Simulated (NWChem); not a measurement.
**Single-point calculation of CH2ClNOZn**

CH2ClNOZn, computed with B3LYP/def2-TZVP, RKS (NWChem 7.3.0).

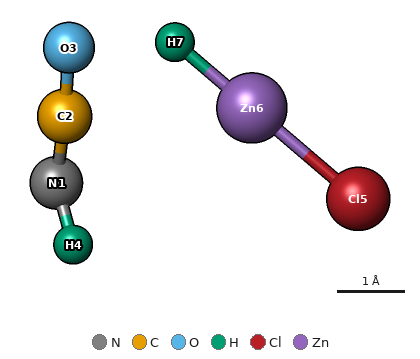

Fig. 1: The input geometry (ball-and-stick view, seen at a tilt; atoms are numbered from 1 in the order of the input). Sticks mark near contacts. Bond lengths as drawn: Cl–Zn 2.10 Å, C–N 1.21 Å, C–O 1.16 Å, H–N 1.00 Å and H–Zn 1.52 Å.

## Input
```
start job
memory stack 880 mb heap 220 mb global 1100 mb

geometry noautosym nocenter noautoz
 N      0.505030    -0.390800    -0.422600
 C     -0.462280     0.160800     0.046400
 O     -1.461780     0.645200     0.383400
 H      1.419020    -0.415200    -0.007200
 Cl     2.431230     3.597040    -1.807610
 Zn     0.609610     2.552750    -1.906480
 H     -0.708040     1.797950    -1.977480
end

basis spherical bse
 * library def2-TZVP
end

dft
 xc b3lyp
 grid fine
 convergence energy 1e-08
 iterations 100
 mulliken
 print low
end

task dft
```

Launched with:
```bash
nwchem job.nw > job.out
```

## What the program printed
```
Northwest Computational Chemistry Package (NWChem) 7.3.0
             --------------------------------------------------------

           Job information
           ---------------

    nwchem branch   = 7.3.0
    use scalapack   = T
    input           = job.nw
    prefix          = job.
    data base       = ./job.db
    status          = startup
    nproc           =        1

           Memory information
           ------------------

    heap     =     28835836 doubles =      220.0 Mbytes
    stack    =    115343361 doubles =      880.0 Mbytes
    global   =    144179200 doubles =     1100.0 Mbytes (distinct from heap & stack)
    total    =    288358397 doubles =     2200.0 Mbytes
    verify   = yes
    hardfail = no

           Directory information
           ---------------------

  0 permanent = .
  0 scratch   = .

                                NWChem Input Module
                                -------------------

 Scaling coordinates for geometry "geometry" by  1.889725989
 (inverse scale =  0.529177249)

                             Geometry "geometry" -> ""
                             -------------------------

 Output coordinates in angstroms (scale by  1.889725989 to convert to a.u.)

  No.       Tag          Charge          X              Y              Z
 ---- ---------------- ---------- -------------- -------------- --------------
    1 N                    7.0000     0.50503000    -0.39080000    -0.42260000
    2 C                    6.0000    -0.46228000     0.16080000     0.04640000
    3 O                    8.0000    -1.46178000     0.64520000     0.38340000
    4 H                    1.0000     1.41902000    -0.41520000    -0.00720000
    5 Cl                  17.0000     2.43123000     3.59704000    -1.80761000
    6 Zn                  30.0000     0.60961000     2.55275000    -1.90648000
    7 H                    1.0000    -0.70804000     1.79795000    -1.97748000

      Atomic Mass
      -----------

      N                 14.003070
      C                 12.000000
      O                 15.994910
      H                  1.007825
      Cl                34.968850
      Zn                63.929100

 Effective nuclear repulsion energy (a.u.)     347.2925854672

            Nuclear Dipole moment (a.u.)
            ----------------------------
        X                 Y               Z
 ---------------- ---------------- ----------------
    93.3477017264   269.2967815026  -169.1702547100

            XYZ format geometry
            -------------------
     7
 geometry
 N                     0.50503000    -0.39080000    -0.42260000
 C                    -0.46228000     0.16080000     0.04640000
 O                    -1.46178000     0.64520000     0.38340000
 H                     1.41902000    -0.41520000    -0.00720000
 Cl                    2.43123000     3.59704000    -1.80761000
 Zn                    0.60961000     2.55275000    -1.90648000
 H                    -0.70804000     1.79795000    -1.97748000

 ==============================================================================
                                internuclear distances
 ------------------------------------------------------------------------------
       center one      |      center two      | atomic units |  angstroms
 ------------------------------------------------------------------------------
    2 C                |   1 N                |     2.28330  |     1.20827
    3 O                |   2 C                |     2.19340  |     1.16069
    4 H                |   1 N                |     1.89777  |     1.00426
    6 Zn               |   5 Cl               |     3.97230  |     2.10205
    7 H                |   6 Zn               |     2.87274  |     1.52019
 ------------------------------------------------------------------------------
                         number of included internuclear distances:          5
 ==============================================================================

 ==============================================================================
                                 internuclear angles
 ------------------------------------------------------------------------------
        center 1       |       center 2       |       center 3       |  degrees
 ------------------------------------------------------------------------------
    2 C                |   1 N                |   4 H                |   125.39
    1 N                |   2 C                |   3 O                |   173.03
    5 Cl               |   6 Zn               |   7 H                |   179.97
 ------------------------------------------------------------------------------
                            number of included internuclear angles:          3
 ==============================================================================

 Summary of "ao basis" -> "" (spherical)
 ------------------------------------------------------------------------------
       Tag                 Description            Shells   Functions and Types
 ---------------- ------------------------------  ------  ---------------------
 *                         def2-TZVP                  on all atoms

                                 NWChem DFT Module
                                 -----------------

                      Basis "ao basis" -> "ao basis" (spherical)
                      -----
  [basis functions not shown]

 Summary of "ao basis" -> "ao basis" (spherical)
 ------------------------------------------------------------------------------
       Tag                 Description            Shells   Functions and Types
 ---------------- ------------------------------  ------  ---------------------
 N                         def2-TZVP                11       31   5s3p2d1f
 C                         def2-TZVP                11       31   5s3p2d1f
 O                         def2-TZVP                11       31   5s3p2d1f
 H                         def2-TZVP                 4        6   3s1p
 Cl                        def2-TZVP                13       37   5s5p2d1f
 Zn                        def2-TZVP                16       48   6s5p4d1f

  Caching 1-el integrals
   Time after variat. SCF:      2.2

     ---------------------------------------------
      Total Density - Mulliken Population Analysis
     ---------------------------------------------

    Atom       Charge   Shell Charges
 -----------   ------   -------------------------------------------------------
    1 N    7     7.73   0.82  1.16  0.59  0.82  0.21  1.58  1.77  0.75  0.01  0.02  0.00
    2 C    6     5.01   0.86  1.12  0.58  0.31  0.04  0.94  0.83  0.17  0.05  0.09  0.03
    3 O    8     8.61   0.79  1.18  0.61  0.95  0.30  1.95  2.03  0.77  0.00  0.02  0.00
    4 H    1     0.64   0.21  0.32  0.08  0.04
    5 Cl  17    17.64   2.01  0.45  1.52  1.11  0.85  4.19  1.68  1.13  3.05  1.63  0.00  0.01  0.00
    6 Zn  30    29.28   2.00  2.00  1.18  0.80  0.67  0.35  5.99  4.76  1.25  0.25  0.05  5.43  3.38  1.14  0.05  0.00
    7 H    1     1.08   0.20  0.54  0.34  0.01
   Time prior to 1st pass:      2.2

           Memory utilization after 1st SCF pass:
           Heap Space remaining (MW):        0.00                 670
          Stack Space remaining (MW):      115.34           115342196

   convergence    iter        energy       DeltaE   RMS-Dens  Diis-err    time
 ---------------- ----- ----------------- --------- --------- ---------  ------
 d= 0,ls=0.0,diis     1  -2408.9363283636 -2.76D+03  6.26D-03  1.87D+00     9.4
 d= 0,ls=0.0,diis     2  -2408.8249947594  1.11D-01  3.86D-03  2.66D+00    16.5
 d= 0,ls=0.0,diis     3  -2409.0464241791 -2.21D-01  1.46D-03  3.70D-01    23.7
 d= 0,ls=0.0,diis     4  -2409.0643327322 -1.79D-02  8.18D-04  1.35D-01    30.7
 d= 0,ls=0.0,diis     5  -2409.0773509024 -1.30D-02  1.77D-04  5.23D-03    38.1
  Resetting Diis
 d= 0,ls=0.0,diis     6  -2409.0779079253 -5.57D-04  4.81D-05  4.17D-04    45.5
 d= 0,ls=0.0,diis     7  -2409.0779422768 -3.44D-05  1.99D-05  2.58D-05    52.9
 d= 0,ls=0.0,diis     8  -2409.0779389157  3.36D-06  1.24D-05  1.03D-04    60.2
 d= 0,ls=0.0,diis     9  -2409.0779436271 -4.71D-06  3.18D-06  1.32D-06    67.6
 d= 0,ls=0.0,diis    10  -2409.0779437307 -1.04D-07  9.22D-07  2.03D-07    74.9
 d= 0,ls=0.0,diis    11  -2409.0779437505 -1.98D-08  2.80D-07  1.26D-08    82.3
 d= 0,ls=0.0,diis    12  -2409.0779437513 -7.90D-10  1.01D-07  7.23D-10    89.6

         Total DFT energy =    -2409.077943751282
      One electron energy =    -4039.479137949292
           Coulomb energy =     1404.240995254794
    Exchange-Corr. energy =     -121.132386523952
 Nuclear repulsion energy =      347.292585467168

 Numeric. integr. density =       70.000000485439

     Total iterative time =     87.4s

     ---------------------------------------------
      Total Density - Mulliken Population Analysis
     ---------------------------------------------

    Atom       Charge   Shell Charges
 -----------   ------   -------------------------------------------------------
    1 N    7     7.34   0.82  1.15  0.57  0.73  0.24  1.59  1.48  0.72  0.01  0.02  0.00
    2 C    6     5.74   0.86  1.11  0.60  0.40  0.02  1.30  1.02  0.20  0.06  0.15  0.03
    3 O    8     8.18   0.79  1.18  0.62  0.89  0.33  1.90  1.74  0.71  0.00  0.02  0.00
    4 H    1     0.72   0.26  0.38  0.05  0.04
    5 Cl  17    17.34   2.01  0.43  1.52  1.14  0.81  4.19  1.67  1.14  2.78  1.62  0.00  0.02  0.00
    6 Zn  30    29.66   2.00  2.00  1.20  0.78  0.87  0.21  5.99  4.80  1.22  0.48  0.09  5.42  3.21  1.27  0.11  0.00
    7 H    1     1.02   0.23  0.53  0.26  0.01

     -------------------------------------------
      Total Density - Lowdin Population Analysis
     -------------------------------------------

    Atom       Charge   Shell Charges
 -----------   ------   -------------------------------------------------------
    1 N    7     7.00   0.89  1.06  0.43  0.45  0.25  1.40  1.58  0.82  0.01  0.10  0.01
    2 C    6     6.39   0.91  1.03  0.37  0.31  0.15  1.10  1.12  0.48  0.09  0.72  0.10
    3 O    8     7.78   0.87  1.09  0.52  0.58  0.33  1.72  1.77  0.83  0.00  0.07  0.01
    4 H    1     0.81   0.24  0.33  0.12  0.11
    5 Cl  17    16.98   1.98  0.84  1.14  0.92  0.77  3.93  1.90  1.26  2.50  1.70  0.00  0.03  0.00
    6 Zn  30    29.92   2.00  2.00  1.12  0.85  0.57  0.33  5.93  4.31  1.73  0.55  0.28  5.15  3.46  1.23  0.41  0.00
    7 H    1     1.12   0.24  0.48  0.38  0.02

 Task  times  cpu:       89.6s     wall:       89.6s
 Total times  cpu:       89.7s     wall:       89.7s
```

## Key numbers

| quantity | value |
| --- | --- |
| outcome | converged |
| total energy | −2409.077944 hartree |
| hardware | 1 thread of Intel Xeon (Emerald Rapids), 16 GiB of memory available, shared host |
| wall time | 90 s |
| peak memory | 0.13 GiB |
